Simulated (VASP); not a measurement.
NaMoH$_{6}$: molecular dynamics (part 1 of 4)

NaMoH$_{6}$ (Fm-3m, 8 atoms in the cell), computed with Kohn-Sham DFT of a periodic cell, PBEsol, VASP PAW PBE potentials, recommended, no spin polarisation (VASP 6.6.1).

The structure was built on a prototype by a generator; it need not be a known phase.

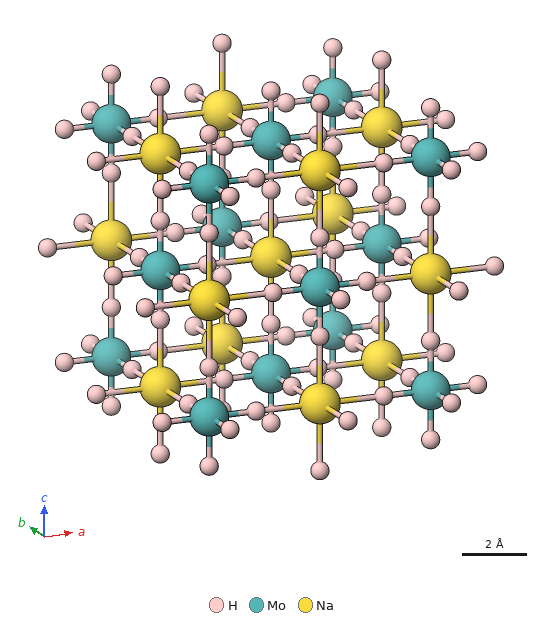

Fig. 1: The input geometry (ball-and-stick view of the cell 4 times as large as that of the calculation, set on its symmetry axes, seen slightly off an axis; bonded neighbours outside the cell are drawn too). An atom can appear more than once, as a periodic image.

## INCAR
```
SYSTEM = NaMoH6
PREC = Accurate
ENCUT = 520
EDIFF = 1E-5
ISMEAR = -1
SIGMA = 0.05
LREAL = .FALSE.
LASPH = .TRUE.
NELM = 100
ALGO = Fast
ISIF = 2
LWAVE = .FALSE.
LCHARG = .TRUE.
GGA = PS
NBANDS = 24
IBRION = 0
NSW = 20
POTIM = 0.5
TEBEG = 1200.0
TEEND = 1200.0
ISYM = 0
NELMIN = 4
RANDOM_SEED = 278819 0 0
MDALGO = 1
ANDERSEN_PROB = 0.0
```

## KPOINTS
```
regular mesh
0
G
  3 3 3
  0 0 0
```

## POSCAR
```
NaMoH6
1.0
    0.0000000000      3.7833864300      3.7833864300
    3.7833864300      0.0000000000      3.7833864300
    3.7833864300      3.7833864300      0.0000000000
H Mo Na
6 1 1
Direct
    0.7880000000      0.2120000000      0.2120000000
    0.2120000000      0.7880000000      0.2120000000
    0.2120000000      0.7880000000      0.7880000000
    0.7880000000      0.2120000000      0.7880000000
    0.2120000000      0.2120000000      0.7880000000
    0.7880000000      0.7880000000      0.2120000000
    0.0000000000      0.0000000000      0.0000000000
    0.5000000000      0.5000000000      0.5000000000
```

Machine: 1 thread of Intel Xeon (Emerald Rapids), 360 GiB of memory available, shared host.

Launch command:
```bash
cat potpaw_PBE.64/H/POTCAR potpaw_PBE.64/Mo_sv/POTCAR potpaw_PBE.64/Na_pv/POTCAR > POTCAR
mpirun -np 1 vasp_std > vasp.out
```

## OSZICAR
```
N       E                     dE             d eps       ncg     rms          rms(c)
DAV:   1     0.211447840359E+03    0.21145E+03   -0.12622E+04   688   0.102E+03
DAV:   2    -0.170249240115E+02   -0.22847E+03   -0.21924E+03   696   0.311E+02
DAV:   3    -0.280456957871E+02   -0.11021E+02   -0.10849E+02   864   0.709E+01
DAV:   4    -0.282224381029E+02   -0.17674E+00   -0.17570E+00   744   0.918E+00
DAV:   5    -0.282249041120E+02   -0.24660E-02   -0.24657E-02   864   0.118E+00    0.235E+01
RMM:   6    -0.242592390455E+02    0.39657E+01   -0.76606E+00   672   0.134E+01    0.393E+00
RMM:   7    -0.242792280949E+02   -0.19989E-01   -0.81766E-01   686   0.540E+00    0.568E+00
RMM:   8    -0.238506267431E+02    0.42860E+00   -0.57747E-01   719   0.371E+00    0.240E+00
RMM:   9    -0.238795711822E+02   -0.28944E-01   -0.19580E-01   710   0.253E+00    0.260E+00
RMM:  10    -0.237892690152E+02    0.90302E-01   -0.41128E-02   729   0.122E+00    0.506E-01
RMM:  11    -0.237982288926E+02   -0.89599E-02   -0.21591E-02   686   0.768E-01    0.105E+00
RMM:  12    -0.237908186554E+02    0.74102E-02   -0.42989E-03   712   0.430E-01    0.251E-01
RMM:  13    -0.237905387963E+02    0.27986E-03   -0.35239E-04   741   0.154E-01    0.142E-01
RMM:  14    -0.237905095398E+02    0.29257E-04   -0.26184E-04   689   0.933E-02    0.121E-01
RMM:  15    -0.237904359351E+02    0.73605E-04   -0.32679E-05   636   0.393E-02    0.717E-02
RMM:  16    -0.237904069670E+02    0.28968E-04   -0.36598E-05   577   0.319E-02    0.319E-02
RMM:  17    -0.237903993382E+02    0.76288E-05   -0.30090E-06   423   0.125E-02
      1 T=  1265. E= -.22645730E+02 F= -.23790399E+02 E0= -.23719837E+02  EK= 0.11447E+01 SP= 0.00E+00 SK= 0.00E+00
       N       E                     dE             d eps       ncg     rms          rms(c)
DAV:   1    -0.240654375520E+02   -0.27503E+00   -0.19868E+00   720   0.710E+00    0.127E+00
RMM:   2    -0.240956593210E+02   -0.30222E-01   -0.61041E-02   672   0.139E+00    0.282E+00
RMM:   3    -0.240443629058E+02    0.51296E-01   -0.27852E-02   676   0.986E-01    0.628E-01
RMM:   4    -0.240404095133E+02    0.39534E-02   -0.28923E-03   762   0.385E-01    0.168E-01
RMM:   5    -0.240402593737E+02    0.15014E-03   -0.77535E-04   724   0.175E-01    0.872E-02
RMM:   6    -0.240402318386E+02    0.27535E-04   -0.15292E-04   740   0.873E-02    0.363E-02
RMM:   7    -0.240402292096E+02    0.26289E-05   -0.43367E-05   670   0.466E-02
      2 T=  1537. E= -.22649233E+02 F= -.24040229E+02 E0= -.23973307E+02  EK= 0.13910E+01 SP= 0.00E+00 SK= 0.00E+00
       N       E                     dE             d eps       ncg     rms          rms(c)
DAV:   1    -0.244303172042E+02   -0.39009E+00   -0.25197E-01   848   0.248E+00    0.345E-01
RMM:   2    -0.244302864483E+02    0.30756E-04   -0.72100E-03   674   0.486E-01    0.380E-01
RMM:   3    -0.244296674396E+02    0.61901E-03   -0.15058E-03   674   0.240E-01    0.198E-01
RMM:   4    -0.244292825330E+02    0.38491E-03   -0.31159E-04   690   0.119E-01    0.623E-02
RMM:   5    -0.244292568425E+02    0.25691E-04   -0.85366E-05   684   0.633E-02    0.275E-02
RMM:   6    -0.244292561583E+02    0.68419E-06   -0.20796E-05   622   0.330E-02
      3 T=  1962. E= -.22654335E+02 F= -.24429256E+02 E0= -.24370710E+02  EK= 0.17749E+01 SP= 0.00E+00 SK= 0.00E+00
       N       E                     dE             d eps       ncg     rms          rms(c)
DAV:   1    -0.248825973273E+02   -0.45334E+00   -0.16071E-01   920   0.187E+00    0.221E-01
RMM:   2    -0.248848721517E+02   -0.22748E-02   -0.72834E-03   672   0.519E-01    0.481E-01
RMM:   3    -0.248823874811E+02    0.24847E-02   -0.15864E-03   685   0.247E-01    0.969E-02
RMM:   4    -0.248823741113E+02    0.13370E-04   -0.18096E-04   733   0.973E-02    0.402E-02
RMM:   5    -0.248823788703E+02   -0.47590E-05   -0.52837E-05   697   0.556E-02
      4 T=  2456. E= -.22659761E+02 F= -.24882379E+02 E0= -.24832686E+02  EK= 0.22226E+01 SP= 0.00E+00 SK= 0.00E+00
       N       E                     dE             d eps       ncg     rms          rms(c)
DAV:   1    -0.253208182294E+02   -0.43844E+00   -0.14673E-01   896   0.208E+00    0.181E-01
RMM:   2    -0.253222939333E+02   -0.14757E-02   -0.77729E-03   672   0.532E-01    0.340E-01
RMM:   3    -0.253209639297E+02    0.13300E-02   -0.12233E-03   686   0.218E-01    0.980E-02
RMM:   4    -0.253209622558E+02    0.16739E-05   -0.13944E-04   733   0.835E-02    0.567E-02
RMM:   5    -0.253209652222E+02   -0.29664E-05   -0.50046E-05   660   0.510E-02
      5 T=  2936. E= -.22663959E+02 F= -.25320965E+02 E0= -.25277401E+02  EK= 0.26570E+01 SP= 0.00E+00 SK= 0.00E+00
       N       E                     dE             d eps       ncg     rms          rms(c)
DAV:   1    -0.256816269328E+02   -0.36066E+00   -0.12300E-01   864   0.215E+00    0.876E-02
RMM:   2    -0.256823215613E+02   -0.69463E-03   -0.64248E-03   673   0.462E-01    0.149E-01
RMM:   3    -0.256821443261E+02    0.17724E-03   -0.54883E-04   658   0.146E-01    0.726E-02
RMM:   4    -0.256821505134E+02   -0.61872E-05   -0.84595E-05   701   0.587E-02
      6 T=  3333. E= -.22666060E+02 F= -.25682151E+02 E0= -.25641709E+02  EK= 0.30161E+01 SP= 0.00E+00 SK= 0.00E+00
       N       E                     dE             d eps       ncg     rms          rms(c)
DAV:   1    -0.259303993955E+02   -0.24826E+00   -0.92034E-02   936   0.213E+00    0.882E-02
RMM:   2    -0.259309075910E+02   -0.50820E-03   -0.55606E-03   672   0.462E-01    0.850E-02
RMM:   3    -0.259308496907E+02    0.57900E-04   -0.43109E-04   683   0.146E-01    0.520E-02
RMM:   4    -0.259308477253E+02    0.19654E-05   -0.81061E-05   702   0.711E-02
      7 T=  3608. E= -.22666122E+02 F= -.25930848E+02 E0= -.25892041E+02  EK= 0.32647E+01 SP= 0.00E+00 SK= 0.00E+00
       N       E                     dE             d eps       ncg     rms          rms(c)
DAV:   1    -0.260592645542E+02   -0.12841E+00   -0.88237E-02   976   0.223E+00    0.124E-01
RMM:   2    -0.260599197833E+02   -0.65523E-03   -0.69563E-03   672   0.500E-01    0.441E-02
RMM:   3    -0.260599605084E+02   -0.40725E-04   -0.44603E-04   709   0.151E-01    0.249E-02
RMM:   4    -0.260599694662E+02   -0.89578E-05   -0.93953E-05   659   0.736E-02
      8 T=  3752. E= -.22664690E+02 F= -.26059969E+02 E0= -.26022294E+02  EK= 0.33953E+01 SP= 0.00E+00 SK= 0.00E+00
       N       E                     dE             d eps       ncg     rms          rms(c)
DAV:   1    -0.260833775246E+02   -0.23417E-01   -0.83550E-02   944   0.231E+00    0.720E-02
RMM:   2    -0.260841076171E+02   -0.73009E-03   -0.74108E-03   672   0.489E-01    0.397E-02
RMM:   3    -0.260841496743E+02   -0.42057E-04   -0.47238E-04   693   0.147E-01    0.323E-02
RMM:   4    -0.260841536313E+02   -0.39569E-05   -0.98157E-05   659   0.705E-02
      9 T=  3782. E= -.22662425E+02 F= -.26084154E+02 E0= -.26047441E+02  EK= 0.34217E+01 SP= 0.00E+00 SK= 0.00E+00
       N       E                     dE             d eps       ncg     rms          rms(c)
DAV:   1    -0.260312455654E+02    0.52904E-01   -0.84715E-02   928   0.231E+00    0.769E-02
RMM:   2    -0.260319800299E+02   -0.73446E-03   -0.74213E-03   672   0.483E-01    0.285E-02
RMM:   3    -0.260320301653E+02   -0.50135E-04   -0.44947E-04   655   0.140E-01    0.199E-02
RMM:   4    -0.260320429366E+02   -0.12771E-04   -0.10073E-04   640   0.682E-02    0.147E-02
RMM:   5    -0.260320437158E+02   -0.77919E-06   -0.22494E-05   499   0.330E-02
     10 T=  3727. E= -.22659902E+02 F= -.26032044E+02 E0= -.25996250E+02  EK= 0.33721E+01 SP= 0.00E+00 SK= 0.00E+00
       N       E                     dE             d eps       ncg     rms          rms(c)
DAV:   1    -0.259381147171E+02    0.93928E-01   -0.81289E-02   952   0.229E+00    0.597E-02
RMM:   2    -0.259388346510E+02   -0.71993E-03   -0.72361E-03   673   0.452E-01    0.263E-02
RMM:   3    -0.259388835590E+02   -0.48908E-04   -0.42816E-04   654   0.130E-01    0.254E-02
RMM:   4    -0.259388870671E+02   -0.35081E-05   -0.81361E-05   610   0.611E-02
     11 T=  3627. E= -.22657350E+02 F= -.25938887E+02 E0= -.25903979E+02  EK= 0.32815E+01 SP= 0.00E+00 SK= 0.00E+00
       N       E                     dE             d eps       ncg     rms          rms(c)
DAV:   1    -0.258395840263E+02    0.99300E-01   -0.86339E-02   896   0.224E+00    0.697E-02
RMM:   2    -0.258402899646E+02   -0.70594E-03   -0.70186E-03   672   0.456E-01    0.356E-02
RMM:   3    -0.258403221231E+02   -0.32158E-04   -0.42027E-04   679   0.130E-01    0.223E-02
RMM:   4    -0.258403341512E+02   -0.12028E-04   -0.88095E-05   605   0.618E-02    0.156E-02
RMM:   5    -0.258403392441E+02   -0.50929E-05   -0.20300E-05   497   0.331E-02
     12 T=  3520. E= -.22655094E+02 F= -.25840339E+02 E0= -.25806301E+02  EK= 0.31852E+01 SP= 0.00E+00 SK= 0.00E+00
       N       E                     dE             d eps       ncg     rms          rms(c)
DAV:   1    -0.257671761224E+02    0.73158E-01   -0.78738E-02   888   0.217E+00    0.458E-02
RMM:   2    -0.257677735364E+02   -0.59741E-03   -0.59972E-03   658   0.416E-01    0.221E-02
RMM:   3    -0.257678120062E+02   -0.38470E-04   -0.35136E-04   632   0.119E-01    0.194E-02
RMM:   4    -0.257678157377E+02   -0.37316E-05   -0.66276E-05   591   0.547E-02
     13 T=  3442. E= -.22653372E+02 F= -.25767816E+02 E0= -.25734608E+02  EK= 0.31144E+01 SP= 0.00E+00 SK= 0.00E+00
       N       E                     dE             d eps       ncg     rms          rms(c)
DAV:   1    -0.257446562840E+02    0.23156E-01   -0.83218E-02   872   0.214E+00    0.493E-02
RMM:   2    -0.257452295217E+02   -0.57324E-03   -0.56707E-03   658   0.414E-01    0.299E-02
RMM:   3    -0.257452553014E+02   -0.25780E-04   -0.29070E-04   621   0.108E-01    0.199E-02
RMM:   4    -0.257452640256E+02   -0.87242E-05   -0.53092E-05   590   0.495E-02
     14 T=  3418. E= -.22652218E+02 F= -.25745264E+02 E0= -.25712843E+02  EK= 0.30930E+01 SP= 0.00E+00 SK= 0.00E+00
       N       E                     dE             d eps       ncg     rms          rms(c)
DAV:   1    -0.257869412161E+02   -0.41686E-01   -0.79395E-02   816   0.210E+00    0.379E-02
RMM:   2    -0.257874420073E+02   -0.50079E-03   -0.50203E-03   658   0.390E-01    0.111E-02
RMM:   3    -0.257874735967E+02   -0.31589E-04   -0.26251E-04   617   0.103E-01    0.109E-02
RMM:   4    -0.257874775622E+02   -0.39655E-05   -0.50378E-05   594   0.465E-02
     15 T=  3466. E= -.22651730E+02 F= -.25787478E+02 E0= -.25755790E+02  EK= 0.31357E+01 SP= 0.00E+00 SK= 0.00E+00
       N       E                     dE             d eps       ncg     rms          rms(c)
DAV:   1    -0.258992285238E+02   -0.11175E+00   -0.80879E-02   840   0.209E+00    0.347E-02
RMM:   2    -0.258997358259E+02   -0.50730E-03   -0.49871E-03   651   0.389E-01    0.275E-02
RMM:   3    -0.258997626867E+02   -0.26861E-04   -0.25934E-04   613   0.102E-01    0.206E-02
RMM:   4    -0.258997712059E+02   -0.85192E-05   -0.50605E-05   588   0.463E-02
     16 T=  3590. E= -.22651787E+02 F= -.25899771E+02 E0= -.25868769E+02  EK= 0.32480E+01 SP= 0.00E+00 SK= 0.00E+00
       N       E                     dE             d eps       ncg     rms          rms(c)
DAV:   1    -0.260784207989E+02   -0.17866E+00   -0.82913E-02   840   0.214E+00    0.368E-02
RMM:   2    -0.260789457829E+02   -0.52498E-03   -0.52255E-03   655   0.399E-01    0.123E-02
RMM:   3    -0.260789763663E+02   -0.30583E-04   -0.27721E-04   626   0.103E-01    0.764E-03
RMM:   4    -0.260789822774E+02   -0.59111E-05   -0.58504E-05   600   0.465E-02
     17 T=  3787. E= -.22652299E+02 F= -.26078982E+02 E0= -.26048635E+02  EK= 0.34267E+01 SP= 0.00E+00 SK= 0.00E+00
       N       E                     dE             d eps       ncg     rms          rms(c)
DAV:   1    -0.263146173264E+02   -0.23564E+00   -0.85580E-02   880   0.217E+00    0.235E-02
RMM:   2    -0.263151908425E+02   -0.57352E-03   -0.56834E-03   658   0.416E-01    0.274E-02
RMM:   3    -0.263152230409E+02   -0.32198E-04   -0.30644E-04   610   0.107E-01    0.209E-02
RMM:   4    -0.263152299168E+02   -0.68760E-05   -0.63060E-05   603   0.474E-02
     18 T=  4047. E= -.22653091E+02 F= -.26315230E+02 E0= -.26285537E+02  EK= 0.36621E+01 SP= 0.00E+00 SK= 0.00E+00
       N       E                     dE             d eps       ncg     rms          rms(c)
DAV:   1    -0.265934957660E+02   -0.27827E+00   -0.91801E-02   816   0.226E+00    0.229E-02
RMM:   2    -0.265941357749E+02   -0.64001E-03   -0.63820E-03   658   0.441E-01    0.202E-02
RMM:   3    -0.265941759549E+02   -0.40180E-04   -0.34437E-04   627   0.112E-01    0.157E-02
RMM:   4    -0.265941846480E+02   -0.86931E-05   -0.74146E-05   624   0.505E-02
     19 T=  4355. E= -.22654036E+02 F= -.26594185E+02 E0= -.26565179E+02  EK= 0.39401E+01 SP= 0.00E+00 SK= 0.00E+00
       N       E                     dE             d eps       ncg     rms          rms(c)
DAV:   1    -0.268982728514E+02   -0.30410E+00   -0.10129E-01   856   0.233E+00    0.265E-02
RMM:   2    -0.268989898285E+02   -0.71698E-03   -0.71273E-03   658   0.464E-01    0.278E-02
RMM:   3    -0.268990268761E+02   -0.37048E-04   -0.39099E-04   634   0.121E-01    0.163E-02
RMM:   4    -0.268990363663E+02   -0.94903E-05   -0.90764E-05   632   0.549E-02
     20 T=  4690. E= -.22655020E+02 F= -.26899036E+02 E0= -.26870787E+02  EK= 0.42440E+01 SP= 0.00E+00 SK= 0.00E+00
```

## Parts of OUTCAR
```
SYSTEM = NaMoH6
   PREC = Accurate
   ENCUT = 520
   EDIFF = 1E-5
   ISMEAR = -1
   LREAL = .FALSE.
   LASPH = .TRUE.
   NELM = 100
   ISIF = 2
   GGA = PS
   IBRION = 0
   NSW = 20
   POTIM = 0.5
   TEBEG = 1200.0
   ISYM = 0
   NELMIN = 4

 ion  position               nearest neighbor table
   1  0.788  0.212  0.212-   7 1.60
   2  0.212  0.788  0.212-   7 1.60
   3  0.212  0.788  0.788-   7 1.60
   4  0.788  0.212  0.788-   7 1.60
   5  0.212  0.212  0.788-   7 1.60
   6  0.788  0.788  0.212-   7 1.60
   7  0.000  0.000  0.000-   1 1.60   2 1.60   3 1.60   4 1.60   5 1.60   6 1.60
   8  0.500  0.500  0.500-

IMPORTANT INFORMATION: All symmetrisations will be switched off!
NOSYMM: (Re-)initialisation of all symmetry stuff for point group C_1.

----------------------------------------------------------------------------------------

                                     Primitive cell

  volume of cell :     108.3109

  direct lattice vectors                    reciprocal lattice vectors
     0.000000000  3.783386430  3.783386430    -0.132156736  0.132156736  0.132156736
     3.783386430  0.000000000  3.783386430     0.132156736 -0.132156736  0.132156736
     3.783386430  3.783386430  0.000000000     0.132156736  0.132156736 -0.132156736

  length of vectors
     5.350516401  5.350516401  5.350516401     0.228902181  0.228902181  0.228902181

  position of ions in fractional coordinates (direct lattice)
     0.788000000  0.212000000  0.212000000
     0.212000000  0.788000000  0.212000000
     0.212000000  0.788000000  0.788000000
     0.788000000  0.212000000  0.788000000
     0.212000000  0.212000000  0.788000000
     0.788000000  0.788000000  0.212000000
     0.000000000  0.000000000  0.000000000
     0.500000000  0.500000000  0.500000000

  ion indices of the primitive-cell ions
   primitive index   ion index
                 1           1
                 2           2
                 3           3
                 4           4
                 5           5
                 6           6
                 7           7
                 8           8

----------------------------------------------------------------------------------------

 KPOINTS: regular mesh

Automatic generation of k-mesh.
 Grid dimensions read from file:
 generate k-points for:    3    3    3

 Generating k-lattice:

  Cartesian coordinates                     Fractional coordinates (reciprocal lattice)
    -0.044052245  0.044052245  0.044052245     0.333333333  0.000000000  0.000000000
     0.044052245 -0.044052245  0.044052245     0.000000000  0.333333333  0.000000000
     0.044052245  0.044052245 -0.044052245     0.000000000  0.000000000  0.333333333

  Length of vectors
     0.076300727  0.076300727  0.076300727

  Shift w.r.t. Gamma in fractional coordinates (k-lattice)
     0.000000000  0.000000000  0.000000000

 Subroutine IBZKPT returns following result:
 ===========================================

 Found     14 irreducible k-points:

 Following reciprocal coordinates:
            Coordinates               Weight
  0.000000  0.000000  0.000000      1.000000
  0.333333  0.000000  0.000000      2.000000
  0.000000  0.333333  0.000000      2.000000
  0.000000  0.000000  0.333333      2.000000
  0.333333  0.333333  0.333333      2.000000
  0.333333  0.333333  0.000000      2.000000
  0.000000  0.333333  0.333333      2.000000
  0.333333  0.000000  0.333333      2.000000
 -0.333333  0.333333  0.000000      2.000000
  0.000000 -0.333333  0.333333      2.000000
  0.333333  0.000000 -0.333333      2.000000
  0.333333  0.333333 -0.333333      2.000000
 -0.333333  0.333333 -0.333333      2.000000
  0.333333 -0.333333 -0.333333      2.000000
```

The PBEsol dynamics run behind this (8 atoms in its input) took 4.3 min of wall time on one MPI rank of Intel Xeon Platinum 8559C (Emerald Rapids). The machine was shared, so the time is rough.
